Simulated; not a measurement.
## Simulated STM of Au(111)-c(4x2)-Na surface alloy

Wanted: filled- and empty-state images of Au(111)-c(4x2)-Na surface alloy.

Main program and level: unnamed code; plane-wave DFT, PBE, built-in PAW, in the first sound run; inputs show where later runs differ.

## 1. Set-up

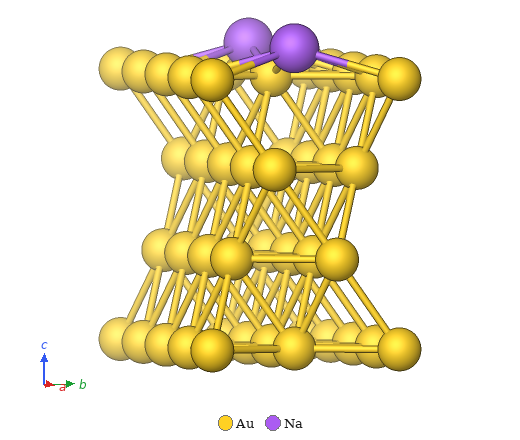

The starting structure, seen from the side, with the c axis up (gold yellow, sodium purple). 2×1×1 cells are drawn. Some periodic images of atoms are drawn too.

The cell holds 16 atoms: 15 Au and 1 Na. Its edges and angles: a = 5.770 Å, b = 4.997 Å, c = 24.847 Å, α = 90.0°, β = 90.0°, γ = 90.0°. Vacuum lies along c.

## 2. Relaxation

The structure is relaxed first, because levels and dipoles at a surface follow the positions of the outer atoms.

Input file input.yaml:

```yaml
crystal:
  lattice:
    - [5.7699913345, 0.0, 0.0]
    - [0.0, 4.9969590753, 0.0]
    - [0.0, 0.0, 24.8467672949]
  atoms:
    - { symbol: Au, position: [0.0, 0.0, 0.3420968168] }
    - { symbol: Au, position: [0.25, 0.5, 0.3420968168] }
    - { symbol: Au, position: [0.5, 0.0, 0.3420968168] }
    - { symbol: Au, position: [0.75, 0.5, 0.3420968168] }
    - { symbol: Au, position: [0.0, 0.66666667, 0.4369014677] }
    - { symbol: Au, position: [0.25, 0.16666667, 0.4369014677] }
    - { symbol: Au, position: [0.5, 0.66666667, 0.4369014677] }
    - { symbol: Au, position: [0.75, 0.16666667, 0.4369014677] }
    - { symbol: Au, position: [0.0, 0.33333333, 0.5317061185] }
    - { symbol: Au, position: [0.25, 0.83333333, 0.5317061185] }
    - { symbol: Au, position: [0.5, 0.33333333, 0.5317061185] }
    - { symbol: Au, position: [0.75, 0.83333333, 0.5317061185] }
    - { symbol: Au, position: [0.0, 0.0, 0.6265107694] }
    - { symbol: Au, position: [0.25, 0.5, 0.6265107694] }
    - { symbol: Au, position: [0.5, 0.0, 0.6265107694] }
    - { symbol: Na, position: [0.75, 0.5, 0.6579031832] }
kpoints:
  mp_grid: { grid: [5, 6, 1] }
hamiltonian:
  xc: pbe
scf:
  occupations: { method: fermi_dirac, width: 0.1 }
  convergence: { dr2_threshold: 1.0e-08 }
efield:
  axis: 3
  dipole_correction: true
  ramp_position: 0.97
  ramp_width: 0.06
relax:
  f_tol: 0.015
  max_steps: 90
  constraints: [{ sites: [0, 1, 2, 3, 4, 5, 6, 7] }]
output:
  write_potential: true
  write_density: true
  volumetric_format: npy
```

Launch:

```console
$ dft run input.yaml --threads 4 --pin off --max-ram 12288MiB --backend cpu --events-out ev --progress --plain --runs-dir out
```

Numbers of over 12 decimals in the logs are rounded to 6 here.

Log:

```text
Engine: dft, aarch64-unknown-linux-gnu
Pseudopotentials: kind: paw
Pseudopotential: Au, paw, valence charge 19, recommended cutoff 420 eV (normal), Au.paw
Pseudopotential: Na, paw, valence charge 9, recommended cutoff 420 eV (normal), Na.paw
Functional definition: PBE
  parameter kappa = 0.804
  parameter beta = 0.066725
  exchange = pbe_x(kappa = kappa, mu = beta*pi^2/3)
  correlation = pbe_c(beta = beta)
Crystal: 16 atoms, lattice volume = 716.392 Å³
Basis set: ecut = 420 eV, 14029 PW (Γ), exchange–correlation on 80×72×360 points (8 copies of the dense FFT grid, shifted against one another)
Bands: 177, of which v1, the nominal top of the filled ones, is band 147 counted from 1 (146 counted from 0)
Symmetry: 2 space group operations
Space group: Pm (ITA 6), of the structure as read, at distance tolerance 8.9e-5 Å
k-points: 12 of 30 (time reversal used)
Non-local potential: Au, projectors of the file, l = 0: 3, l = 1: 2, l = 2: 2, l = 3: 1
Non-local potential: Na, projectors of the file, l = 0: 3, l = 1: 2, l = 2: 1
PAW form: soft (Blöchl's): semilocal exchange-correlation on the pseudo side does not see the compensation charge
PAW one-centre angular grid: Au, 590 points (default); XC on 64 Gauss nodes
PAW one-centre angular grid: Na, 110 points (default); XC on 64 Gauss nodes
Initial density: superposition of atomic densities (neutral atoms: chi_scale 0, normalization atom), corrected by the library's trained network
Initial wavefunctions: pseudopotential atomic-orbital guess
Functional: x = pbe(κ = 0.804, μ = 0.219515), c = pbe(β = 0.066725)
SCF iter   1: F=—  HF=-198724.782546 eV  |F-HF|=—  |Δ(HF+E_count)|=         —  Δρ=2.69e-3  dr2=1.14e0  ethr=1.77e-3  p=0.108 e·Å  D=2.72e-2 V/Å  ΔV_dip=-0.68 eV  dr2_dipole=3.87e-1  V_vac-E_F(+/−)=3.97/4.65 eV  ⟨swp⟩=6.7  Hψ=8434  notcnv=0  defer=119
efield: sawtooth ramp at fractional position 0.9700 (set: `efield.ramp_position`, or a place that a band, a saddle search or an elastic batch's reference lends), width 0.0600; the density the first Hamiltonian is built on has a dipole p = 0.108 e·Å; the dipole correction subtracts the counter field D = 2.72e-2 V/Å, which shifts the + side's vacuum level by -0.68 eV against the − side's; the planar-averaged density in the ramp window peaks in size at 2.5e-5 e/Å³
preconditioner: auto → LDOS  [metal: Δε(μ)=0.008 eV  Ē_g=9.363 eV  σ=0.100 eV  W_gap=0.02  n_scr=148 (ndim 8)  ℏωp=18.2 eV  f_vac=0.572  D(μ)=6.59/eV (n_scr^D=26)  β→1.0]
SCF iter   2: F=—  HF=-198724.769085 eV  |F-HF|=—  |Δ(HF+E_count)|=   1.35e-2  Δρ=2.15e-3  dr2=7.70e-2  ethr=3.87e-4  p=0.185 e·Å  D=4.66e-2 V/Å  ΔV_dip=-1.16 eV  dr2_dipole=6.76e-3  V_vac-E_F(+/−)=3.97/5.13 eV  ⟨swp⟩=2.8  Hψ=3428  notcnv=0  defer=201
SCF iter   3: F=—  HF=-198724.756911 eV  |F-HF|=—  |Δ(HF+E_count)|=   1.22e-2  Δρ=7.12e-4  dr2=1.97e-2  ethr=2.62e-5  p=0.183 e·Å  D=4.63e-2 V/Å  ΔV_dip=-1.15 eV  dr2_dipole=4.87e-3  V_vac-E_F(+/−)=3.95/5.10 eV  ⟨swp⟩=2.0  Hψ=3168  notcnv=0  defer=201
SCF iter   4: F=—  HF=-198724.754845 eV  |F-HF|=—  |Δ(HF+E_count)|=   2.07e-3  Δρ=1.89e-4  dr2=6.26e-4  ethr=6.69e-6  p=0.192 e·Å  D=4.84e-2 V/Å  ΔV_dip=-1.20 eV  dr2_dipole=7.68e-5  V_vac-E_F(+/−)=3.95/5.15 eV  ⟨swp⟩=2.0  Hψ=2916  notcnv=0  defer=201
SCF iter   5: F=—  HF=-198724.754835 eV  |F-HF|=—  |Δ(HF+E_count)|=   9.30e-6  Δρ=5.77e-5  dr2=4.45e-5  ethr=2.13e-7  p=0.192 e·Å  D=4.85e-2 V/Å  ΔV_dip=-1.20 eV  dr2_dipole=7.75e-7  V_vac-E_F(+/−)=3.95/5.16 eV  ⟨swp⟩=2.2  Hψ=3032  notcnv=0  defer=201
SCF iter   6: F=—  HF=-198724.754754 eV  |F-HF|=—  |Δ(HF+E_count)|=   8.13e-5  Δρ=2.12e-5  dr2=3.41e-6  ethr=1.51e-8  p=0.192 e·Å  D=4.85e-2 V/Å  ΔV_dip=-1.20 eV  dr2_dipole=3.72e-9  V_vac-E_F(+/−)=3.95/5.16 eV  ⟨swp⟩=3.3  Hψ=3692  notcnv=0  defer=201
SCF iter   7: F=—  HF=-198724.754630 eV  |F-HF|=—  |Δ(HF+E_count)|=   1.24e-4  Δρ=6.14e-6  dr2=3.32e-7  ethr=1.16e-9  p=0.192 e·Å  D=4.84e-2 V/Å  ΔV_dip=-1.20 eV  dr2_dipole=4.05e-10  V_vac-E_F(+/−)=3.96/5.16 eV  ⟨swp⟩=2.2  Hψ=3139  notcnv=0  defer=198
SCF iter   8: F=—  HF=-198724.754631 eV  |F-HF|=—  |Δ(HF+E_count)|=   4.67e-7  Δρ=1.80e-6  dr2=3.80e-8  ethr=1.13e-10  p=0.192 e·Å  D=4.84e-2 V/Å  ΔV_dip=-1.20 eV  dr2_dipole=2.39e-10  V_vac-E_F(+/−)=3.96/5.16 eV  ⟨swp⟩=2.6  Hψ=2962  notcnv=0  defer=198
SCF iter   9: F=-198724.754631 eV  HF=-198724.754631 eV  |F-HF|=4.48e-8  |Δ(HF+E_count)|=   7.90e-8  Δρ=6.94e-7  dr2=5.65e-9  ethr=3.40e-12  p=0.192 e·Å  D=4.84e-2 V/Å  ΔV_dip=-1.20 eV  dr2_dipole=1.10e-10  V_vac-E_F(+/−)=3.96/5.16 eV  ⟨swp⟩=10.1  Hψ=14376  notcnv=0
SCF 1 converged in 9 iterations: F = -198724.754631 eV  dr2 = 5.65e-9
  greatest PAW one-centre occupation: 1.000 electrons in one spin orbital (limit 2), on the Au atom at site 11 (counted from 0), in its partial waves of l = 0
relax step   1: F+E_penalty+E_count = -198724.75463100 eV  Δ(F+E_penalty+E_count) = +0.000e0 eV  max|allowed force component| = 3.517e-1 eV/Å  Δτ_max = 0.0000 Å  (9 SCF iters, accepted)
Initial density: handed on by an earlier stage of this run
Initial wavefunctions: those handed on with the density
iter 1 solved again at ethr=5.97e-5 eV; its pass at ethr=3.10e-3 eV (dr2=1.75e-1 eV) is discarded
SCF iter   1: F=—  HF=-198724.903524 eV  |F-HF|=—  |Δ(HF+E_count)|=         —  Δρ=5.28e-3  dr2=1.66e-1  ethr=5.97e-5  p=0.192 e·Å  D=4.84e-2 V/Å  ΔV_dip=-1.20 eV  dr2_dipole=1.51e-4  V_vac-E_F(+/−)=3.98/5.19 eV  ⟨swp⟩=2.0  Hψ=8409  notcnv=0  defer=189
efield: sawtooth ramp at fractional position 0.9700 (set: `efield.ramp_position`, or a place that a band, a saddle search or an elastic batch's reference lends), width 0.0600; the density the first Hamiltonian is built on has a dipole p = 0.192 e·Å; the dipole correction subtracts the counter field D = 4.84e-2 V/Å, which shifts the + side's vacuum level by -1.20 eV against the − side's; the planar-averaged density in the ramp window peaks in size at 1.9e-5 e/Å³
preconditioner: auto → LDOS  [metal: Δε(μ)=0.081 eV  Ē_g=9.348 eV  σ=0.100 eV  W_gap=0.20  n_scr=148 (ndim 8)  ℏωp=18.2 eV  f_vac=0.566  D(μ)=6.17/eV (n_scr^D=18)  β→1.0]
SCF iter   2: F=—  HF=-198724.904508 eV  |F-HF|=—  |Δ(HF+E_count)|=   9.83e-4  Δρ=3.15e-3  dr2=2.28e-1  ethr=5.65e-5  p=0.208 e·Å  D=5.25e-2 V/Å  ΔV_dip=-1.30 eV  dr2_dipole=3.92e-2  V_vac-E_F(+/−)=3.88/5.18 eV  ⟨swp⟩=2.1  Hψ=3619  notcnv=0  defer=189
SCF iter   3: F=—  HF=-198724.861107 eV  |F-HF|=—  |Δ(HF+E_count)|=   4.34e-2  Δρ=6.04e-4  dr2=6.79e-3  ethr=5.65e-5  p=0.197 e·Å  D=4.98e-2 V/Å  ΔV_dip=-1.24 eV  dr2_dipole=2.19e-3  V_vac-E_F(+/−)=3.94/5.18 eV  ⟨swp⟩=2.1  Hψ=3276  notcnv=0  defer=189
[...]
SCF 3 converged in 7 iterations: F = -198724.884557 eV  dr2 = 6.85e-9
relax step   3: F+E_penalty+E_count = -198724.88455735 eV  Δ(F+E_penalty+E_count) = -2.382e-2 eV  max|allowed force component| = 8.836e-2 eV/Å  Δτ_max = 0.0735 Å  (7 SCF iters, accepted)
[...]
relax step   4: F+E_penalty+E_count = -198724.89010587 eV  Δ(F+E_penalty+E_count) = -5.549e-3 eV  max|allowed force component| = 1.942e-2 eV/Å  Δτ_max = 0.1400 Å  (8 SCF iters, accepted)
SCF iter   1: F=—  HF=-198724.890589 eV  |F-HF|=—  |Δ(HF+E_count)|=         —  Δρ=1.51e-4  dr2=2.59e-4  ethr=5.44e-7  p=0.244 e·Å  D=6.18e-2 V/Å  ΔV_dip=-1.53 eV  dr2_dipole=9.38e-5  V_vac-E_F(+/−)=3.64/5.18 eV  ⟨swp⟩=3.2  Hψ=4520  notcnv=0  defer=198
efield: sawtooth ramp at fractional position 0.9700 (set: `efield.ramp_position`, or a place that a band, a saddle search or an elastic batch's reference lends), width 0.0600; the density the first Hamiltonian is built on has a dipole p = 0.244 e·Å; the dipole correction subtracts the counter field D = 6.18e-2 V/Å, which shifts the + side's vacuum level by -1.53 eV against the − side's; the planar-averaged density in the ramp window peaks in size at 1.7e-5 e/Å³
preconditioner: auto → LDOS  [metal: Δε(μ)=0.048 eV  Ē_g=9.309 eV  σ=0.100 eV  W_gap=0.12  n_scr=148 (ndim 8)  ℏωp=18.2 eV  f_vac=0.564  D(μ)=6.13/eV (n_scr^D=18)  β→1.0]
SCF iter   2: F=—  HF=-198724.890586 eV  |F-HF|=—  |Δ(HF+E_count)|=   3.19e-6  Δρ=8.72e-5  dr2=1.24e-4  ethr=8.81e-8  p=0.240 e·Å  D=6.07e-2 V/Å  ΔV_dip=-1.51 eV  dr2_dipole=1.92e-5  V_vac-E_F(+/−)=3.67/5.18 eV  ⟨swp⟩=2.0  Hψ=3667  notcnv=0  defer=198
SCF iter   3: F=—  HF=-198724.890553 eV  |F-HF|=—  |Δ(HF+E_count)|=   3.25e-5  Δρ=3.40e-5  dr2=1.78e-5  ethr=4.23e-8  p=0.240 e·Å  D=6.06e-2 V/Å  ΔV_dip=-1.50 eV  dr2_dipole=1.24e-6  V_vac-E_F(+/−)=3.67/5.18 eV  ⟨swp⟩=2.2  Hψ=3163  notcnv=0  defer=198
SCF iter   4: F=—  HF=-198724.890373 eV  |F-HF|=—  |Δ(HF+E_count)|=   1.80e-4  Δρ=1.04e-5  dr2=1.12e-6  ethr=6.05e-9  p=0.239 e·Å  D=6.05e-2 V/Å  ΔV_dip=-1.50 eV  dr2_dipole=5.76e-8  V_vac-E_F(+/−)=3.68/5.18 eV  ⟨swp⟩=3.0  Hψ=3475  notcnv=0  defer=198
SCF iter   5: F=—  HF=-198724.890373 eV  |F-HF|=—  |Δ(HF+E_count)|=   2.24e-7  Δρ=2.00e-6  dr2=3.88e-8  ethr=3.80e-10  p=0.239 e·Å  D=6.04e-2 V/Å  ΔV_dip=-1.50 eV  dr2_dipole=1.18e-9  V_vac-E_F(+/−)=3.68/5.18 eV  ⟨swp⟩=2.4  Hψ=3258  notcnv=0  defer=198
SCF iter   6: F=—  HF=-198724.890373 eV  |F-HF|=—  |Δ(HF+E_count)|=   3.43e-8  Δρ=8.07e-7  dr2=1.02e-8  ethr=3.40e-12  p=0.239 e·Å  D=6.04e-2 V/Å  ΔV_dip=-1.50 eV  dr2_dipole=1.20e-13  V_vac-E_F(+/−)=3.68/5.18 eV  ⟨swp⟩=10.1  Hψ=14395  notcnv=0
SCF iter   7: F=-198724.890373 eV  HF=-198724.890373 eV  |F-HF|=3.70e-9  |Δ(HF+E_count)|=   1.06e-8  Δρ=2.72e-7  dr2=1.09e-9  ethr=3.40e-12  p=0.239 e·Å  D=6.04e-2 V/Å  ΔV_dip=-1.50 eV  dr2_dipole=9.66e-12  V_vac-E_F(+/−)=3.68/5.18 eV  ⟨swp⟩=9.1  Hψ=13092  notcnv=0
SCF 5 converged in 7 iterations: F = -198724.890373 eV  dr2 = 1.09e-9
relax step   5: F+E_penalty+E_count = -198724.89037305 eV  Δ(F+E_penalty+E_count) = -2.672e-4 eV  max|allowed force component| = 1.440e-3 eV/Å  Δτ_max = 0.0193 Å  (7 SCF iters, accepted)
NSCF: frozen V_eff on 12 k-points
the band table was solved once a step of the walk had ended and its energy, with any forces and stress, was formed, with the checks that follow a solve (10333 applications of the Hamiltonian). They found nothing against the state; the energy, forces and stress were not computed again (output.eigenvalues in the input reference)
WARN: The output density's exchange-correlation potential varies sharply where the density is thin. Do not read a vacuum level from v_tot or v_xc, or from such a field of the output density. On a cell that repeats whose density bears no net charge and no dipole along the vacuum's axis use v_es (v_loc + v_h of the components); under efield.dipole_correction with no amplitude use v_es + v_field, which holds any externa [...]
SCF converged after 7 iterations
Free energy (F): -198724.890373 eV
Harris-Foulkes:  -198724.890373 eV  (|F-HF|=3.70e-9)
Internal energy: -198724.694738 eV  (E = F + TS)
E sigma→0 (E₀):  -198724.792555 eV
Entropy (-TS):   -0.195635 eV (-12.227 meV/atom)
Fermi energy:    4.693759 eV
Dipole field:    D = 0.060401 V/Å  (p = 0.239130 e·Å, saw-weighted, corrected)
Work function:   Φ+ = 3.6772 eV   Φ− = 5.1779 eV
Levels:          The Fermi level and band energies are counted from a zero that moves with the ramp; work functions are not
--- Per-component energies (eV) ---
  E_band       = -7758.109116
  E_kinetic    = 9187.645181
  E_local      = -459225.796457  (includes V_loc(G=0)·N_el)
  E_nonlocal   = 1228.966182
  E_hartree    = 225340.145736
  E_xc         = -3452.768428
  E_vxc        = -4169.302517  (∫ρ·V_xc dr)
  E_paw        = -145865.496037  (= ΣΔE_a)
  E_vpaw       = -5467.306636  (= ΣTr[D̂ρ^β])
  E_aug_tail   = 0.021699  (compensation charges beyond the density's cutoff)
  E_efield     = 0.007222  (sawtooth field / dipole correction)
  E_vefield    = 7.370953  (∫n·V_field dr)
  E_ewald      = 174062.580164
  E_smearing   = -0.195635  (= −TS)
  E_closure    = 0.000000  (closes the sum)
  Σ components = -198724.890373   (vs F -198724.890373, Δ=0.00e0)
--- Forces (eV/Å), atoms counted from 1 ---
  atom   1  Au     0.02943814    -0.00160081    -0.50085952
  atom   2  Au     0.00000000     0.00102784    -0.48991075
  atom   3  Au    -0.02943814    -0.00160081    -0.50085952
  atom   4  Au     0.00000000     0.00221403    -0.50298674
  atom   5  Au    -0.07407782     0.00664147     0.50460679
  atom   6  Au     0.00000000     0.00002352     0.47437963
  atom   7  Au     0.07407782     0.00664147     0.50460679
  atom   8  Au     0.00000000    -0.01609509     0.51241296
  atom   9  Au    -0.00041699     0.00054107    -0.00006463
  atom  10  Au     0.00000000     0.00038918    -0.00018270
  atom  11  Au     0.00041699     0.00054107    -0.00006463
  atom  12  Au     0.00000000    -0.00008574    -0.00083201
  atom  13  Au    -0.00136567     0.00071898     0.00064585
  atom  14  Au     0.00000000    -0.00032581    -0.00009544
  atom  15  Au     0.00136567     0.00071898     0.00064585
  atom  16  Na     0.00000000     0.00025840    -0.00144048
  max |Σ_I F_I| component: 7.74e-6 eV/Å
--- Band table (eV; the first three rows and the last of 12) ---
  k-point 0: bands = [... 143 lower, 4.5724, 4.7266, 4.7732, 4.8052, 5.1030, 5.4476, 5.7918, 6.1169, ... 26 higher]
  k-point 1: bands = [... 143 lower, 3.7389, 3.9332, 4.6773, 4.7653, 5.0739, 5.2979, 5.4296, 5.6091, ... 26 higher]
  k-point 2: bands = [... 143 lower, 3.0685, 4.0697, 4.4156, 4.7661, 4.7852, 5.3695, 5.4416, 6.0464, ... 26 higher]
  k-point 11: bands = [... 143 lower, 3.1884, 3.1922, 3.3595, 3.5521, 3.9316, 4.1646, 4.5840, 5.1127, ... 26 higher]
--- Relaxed structure (5 steps of the walk, 5 accepted, 0 SCFs on fresh bases) ---
  F+E_penalty+E_count = -198724.89037305 eV   max|allowed force component| = 1.440e-3 eV/Å
  atoms:
    - { symbol: Au, position: [0.0, 0.0, 0.3420968168] }
    - { symbol: Au, position: [0.25, 0.500000, 0.3420968168] }
    - { symbol: Au, position: [0.5, 0.0, 0.3420968168] }
    - { symbol: Au, position: [0.75, 0.500000, 0.3420968168] }
    - { symbol: Au, position: [0.0, 0.666667, 0.436901] }
    - { symbol: Au, position: [0.25, 0.166667, 0.436901] }
    - { symbol: Au, position: [0.5, 0.666667, 0.436901] }
    - { symbol: Au, position: [0.75, 0.166667, 0.436901] }
    - { symbol: Au, position: [-0.00314312, 0.335749, 0.535943] }
    - { symbol: Au, position: [0.25, 0.831069, 0.534038] }
    - { symbol: Au, position: [0.503143, 0.335749, 0.535943] }
    - { symbol: Au, position: [0.75, 0.832087, 0.537781] }
    - { symbol: Au, position: [0.000750891, 0.00517482, 0.633141] }
    - { symbol: Au, position: [0.25, 0.505788, 0.633822] }
    - { symbol: Au, position: [0.499249, 0.00517482, 0.633141] }
    - { symbol: Na, position: [0.75, 0.504803, 0.673550] }
```

The job ended after 3.2 min (4 threads of Arm Neoverse V2, shared host; peak memory 2.9 GiB).

Step by step:

| step | energy less that of the first step (eV) | largest force component (eV/Å) |
| --- | --- | --- |
| 1 | 0.0000 | 0.3517 |
| 2 | -0.1061 | 0.2730 |
| 3 | -0.1299 | 0.0884 |
| 4 | -0.1355 | 0.0194 |
| 5 | -0.1357 | 0.0014 |

The run keeps the 2 symmetry operations that it works with, so distortions that break them were not tested.

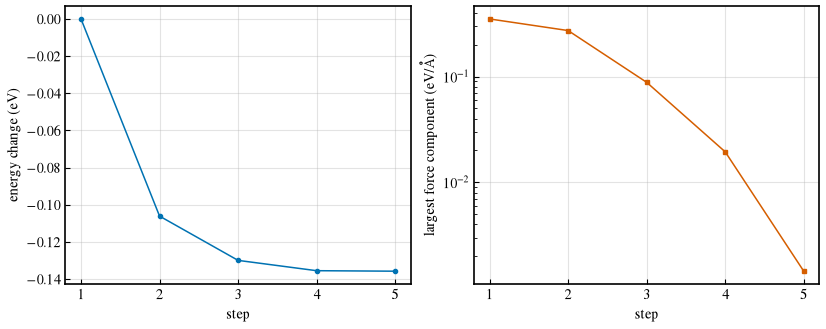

Energy and largest force along the relaxation.

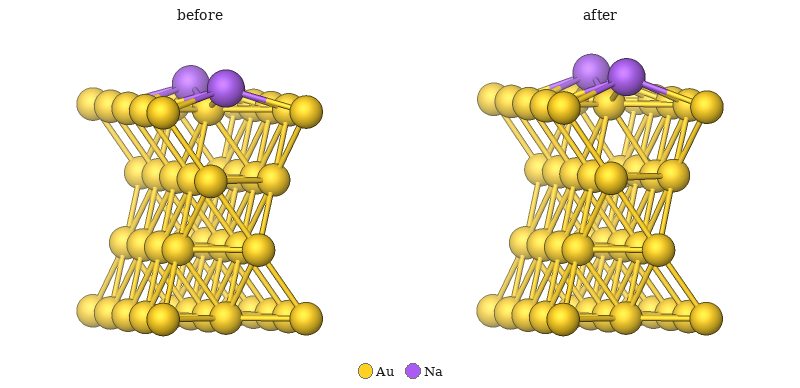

Before and after, at one scale.

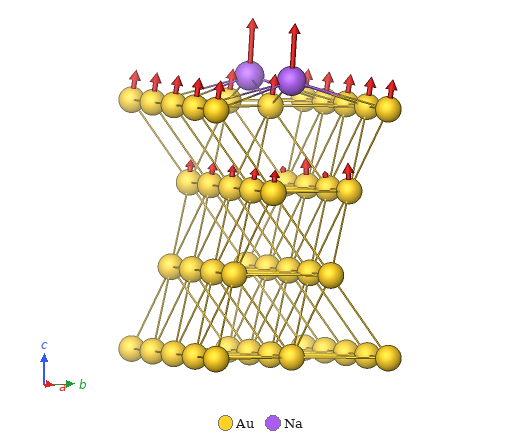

Displacements in the relaxation, exaggerated; the longest in the cell stands for 0.39 Å. 2×1×1 cells are drawn. Some periodic images of atoms are drawn too.

The atoms that moved most (Å):

| atom | dx | dy | dz | length |
| --- | --- | --- | --- | --- |
| Na16 | 0.000 | 0.024 | 0.389 | 0.390 |
| Au14 | 0.000 | 0.029 | 0.182 | 0.184 |
| Au13 | 0.004 | 0.026 | 0.165 | 0.167 |
| Au15 | -0.004 | 0.026 | 0.165 | 0.167 |
| Au12 | 0.000 | -0.006 | 0.151 | 0.151 |
| Au9 | -0.018 | 0.012 | 0.105 | 0.108 |
| Au11 | 0.018 | 0.012 | 0.105 | 0.108 |
| Au10 | 0.000 | -0.011 | 0.058 | 0.059 |

The relaxed structure:

```cif
data_structure
_symmetry_space_group_name_H-M 'P 1'
_symmetry_Int_Tables_number 1
_cell_length_a 5.7700
_cell_length_b 4.9970
_cell_length_c 24.8468
_cell_angle_alpha 90.000
_cell_angle_beta 90.000
_cell_angle_gamma 90.000
_cell_volume 716.39
loop_
_atom_site_label
_atom_site_type_symbol
_atom_site_fract_x
_atom_site_fract_y
_atom_site_fract_z
_atom_site_occupancy
Au1 Au 0.00000 0.00000 0.34210 1
Au2 Au 0.25000 0.50000 0.34210 1
Au3 Au 0.50000 0.00000 0.34210 1
Au4 Au 0.75000 0.50000 0.34210 1
Au5 Au 0.00000 0.66667 0.43690 1
Au6 Au 0.25000 0.16667 0.43690 1
Au7 Au 0.50000 0.66667 0.43690 1
Au8 Au 0.75000 0.16667 0.43690 1
Au9 Au 0.99686 0.33575 0.53594 1
Au10 Au 0.25000 0.83107 0.53404 1
Au11 Au 0.50314 0.33575 0.53594 1
Au12 Au 0.75000 0.83209 0.53778 1
Au13 Au 0.00075 0.00517 0.63314 1
Au14 Au 0.25000 0.50579 0.63382 1
Au15 Au 0.49925 0.00517 0.63314 1
Na16 Na 0.75000 0.50480 0.67355 1
```

This step gave:

```yaml
energy_at_zero_smearing: -198724.7926 eV
work_function_upper_face: 3.677 eV
work_function_lower_face: 5.178 eV
dipole_along_the_normal: 0.2391 e·Å
step_between_the_vacuum_levels: -1.501 eV
```

The relaxation took 5 steps and lowered the energy by 0.14 eV; the largest force on the free atoms ends at 0.0014 eV/Å.

The work function of the upper face is 3.68 eV.

(Continued in part 2 of 3.)

[Logs are printed without paths, hosts, clocks, repeated set-up lines and the standing remarks that a program may print on its own settings, such as how far it seeks lower states.]

[Hosts, paths, dates, database ids (printed as entryN), source tags and the programs' standing remarks are cut or masked in the printed files.]
